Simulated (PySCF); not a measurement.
H₉N₃OSi₂

```csv
atom,x (Å),y (Å),z (Å)
N,2.2980,-0.8282,-0.2754
Si,0.9194,0.0189,0.3285
N,1.0614,1.6197,-0.2941
N,-0.4502,-0.9331,-0.1581
Si,-2.0903,-0.4046,-0.2351
O,-2.2788,0.8728,0.7505
H,3.1798,-0.3587,-0.1541
H,2.3978,-1.7902,0.0038
H,0.8252,0.1977,1.7869
H,0.2480,2.2059,-0.2021
H,1.4415,1.7239,-1.2217
H,-0.2439,-1.7924,-0.6368
H,-2.9172,-1.5434,0.1736
H,-2.4888,0.1739,-1.5153
H,-1.9061,0.8459,1.6273
```

Geometry: GFN2-xTB.

The calculation used PySCF 2.14.0, PBE0/pcSseg-1, SCF density, gas phase, non-relativistic.

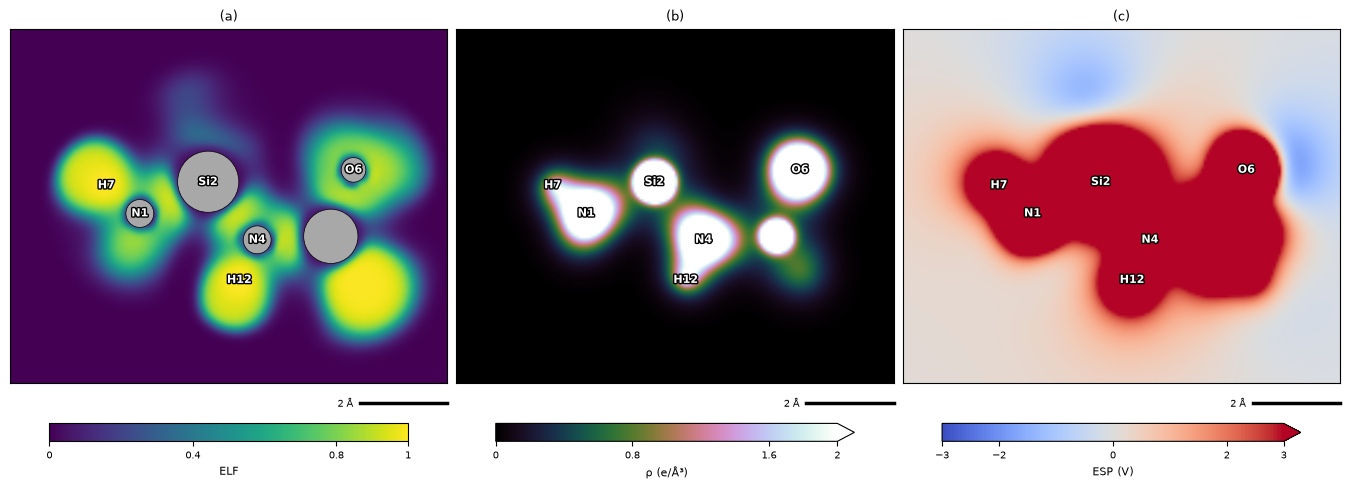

Figure 1. (a) ELF; (b) total electron density; (c) electrostatic potential on the plane of atoms Si2, N4 and H12. Grey discs cover the atomic cores in the ELF map.

Read the bonding off the picture.

Answer. The section cuts through N, Si, O and H sites. Si–N (1.73 Å): ρ at the midpoint is about 1.1 e/Å³; the ELF peaks at about 0.90 between the atoms, as expected for a shared but strongly polarised pair. N–H (1.00 Å): the density is about 2.8 e/Å³ at the midpoint; the ELF climbs to about 1 towards the hydrogen, as it does in any bond to H; an ordinary covalent bond to hydrogen. The ELF also peaks beside O6, away from the bonds: lone-pair regions. In this plane, outside the dense part of the molecule, the potential is most negative (−1.7 V) near O6.

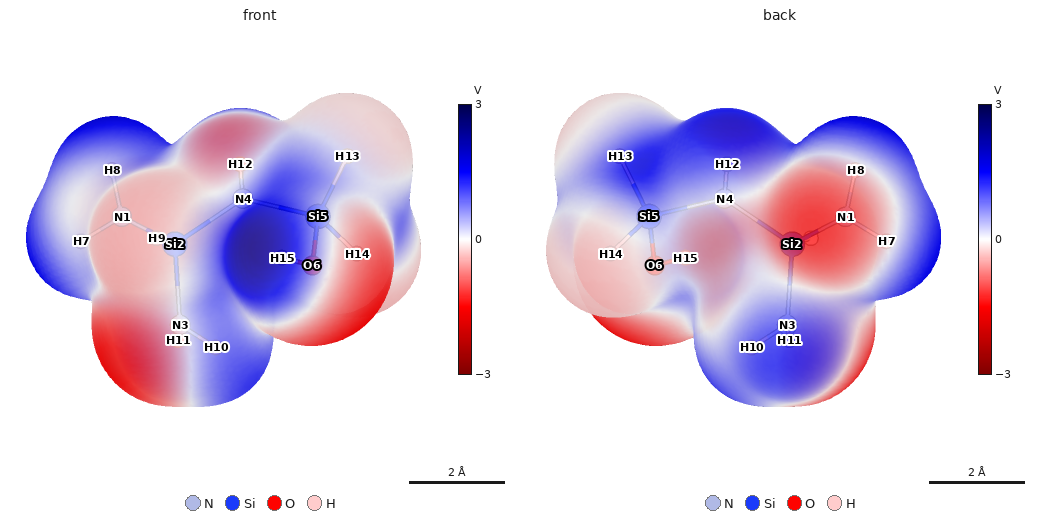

Figure 2. The molecular electrostatic potential painted on the density surface at 0.002 e/bohr³, seen from the front and from behind; the colour scale runs from red (negative) to blue (positive).

Describe the electrostatic potential map.

Answer. The most negative region (about −1.5 V) lies over N3, the most positive (about +2.3 V) over H15. N3 is a likely acceptor of a hydrogen bond.

What dipole moment does the calculation give?

Answer. Its dipole moment is 1.97 D.

The PBE0/pcSseg-1 NMR shielding run behind this (15 atoms in its input) needed 27 s of wall time on one thread of Arm Neoverse V1, with a peak memory of 0.74 GiB. The host was shared with other jobs.
